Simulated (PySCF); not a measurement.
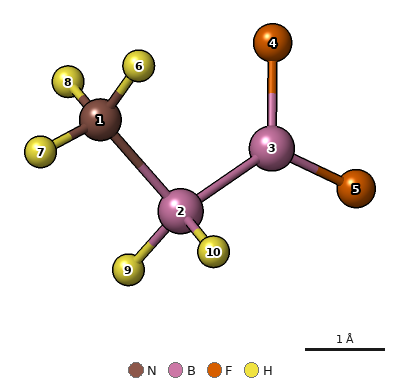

Starting structure of B2NH5F2. A ball-and-stick model, seen at a tilt.

The start comes from GFN2-xTB. Its atoms were then displaced at random by about 0.01 Å.

Level of theory: PySCF 2.14.0, density-fitted response routines, PBE0-D3(BJ)/def2-SVP geometry optimisation, gas phase.

```xyz
10

N    -1.2062    0.0472    0.1849
B     0.1521   -0.4506   -0.5732
B     1.4151    0.2821    0.2330
F     1.2528    1.1124    1.2898
F     2.7385    0.1788    0.0026
H    -1.1906   -0.2016    1.1523
H    -2.0322   -0.3334   -0.2662
H    -1.2474    1.0902    0.1228
H     0.0383   -0.1088   -1.6902
H     0.1300   -1.6371   -0.4768
```

Q: What does the optimiser find from here?

A: The largest move after the best rigid fit is that of H8, 0.060 Å. Largest moves by element: H 0.060 Å, F 0.058 Å, B 0.044 Å, N 0.027 Å. Near-neighbour distances that change, for instance: B2–H9 1.174 → 1.225 Å, B2–H10 1.191 → 1.225 Å, B2–B3 1.668 → 1.694 Å, N1–H8 1.046 → 1.021 Å. Among the angles between lasting bonds that change: F4–B3–F5 107.4° → 112.9°, B2–B3–F4 123.8° → 120.6°, B2–N1–H8 108.0° → 111.1°. Over 7 geometry steps the energy falls by 3.11 kcal/mol. The run took 23 s on 1 thread of Arm Neoverse V1, with other jobs on the host.

Step by step:

```json
{"step": "0", "E − E(0), kcal/mol": "0.00"}
{"step": "1", "E − E(0), kcal/mol": "-1.53"}
{"step": "2", "E − E(0), kcal/mol": "-2.38"}
{"step": "3", "E − E(0), kcal/mol": "-2.90"}
{"step": "4", "E − E(0), kcal/mol": "-3.04"}
{"step": "5", "E − E(0), kcal/mol": "-3.09"}
{"step": "6", "E − E(0), kcal/mol": "-3.11"}
{"step": "7", "E − E(0), kcal/mol": "-3.11"}
```

The structure at the end:

```xyz
10

N    -1.2089    0.0714    0.1722
B     0.1564   -0.4376   -0.5616
B     1.4533    0.2867    0.2537
F     1.2352    1.0733    1.3286
F     2.7408    0.1660   -0.0467
H    -1.2006   -0.1605    1.1667
H    -2.0409   -0.3491   -0.2426
H    -1.3051    1.0857    0.1069
H     0.0610   -0.0978   -1.7342
H     0.1592   -1.6590   -0.4642
```

The end point in the same view:

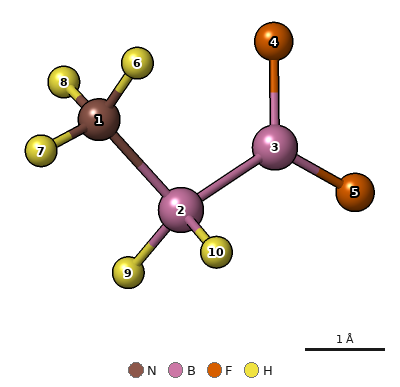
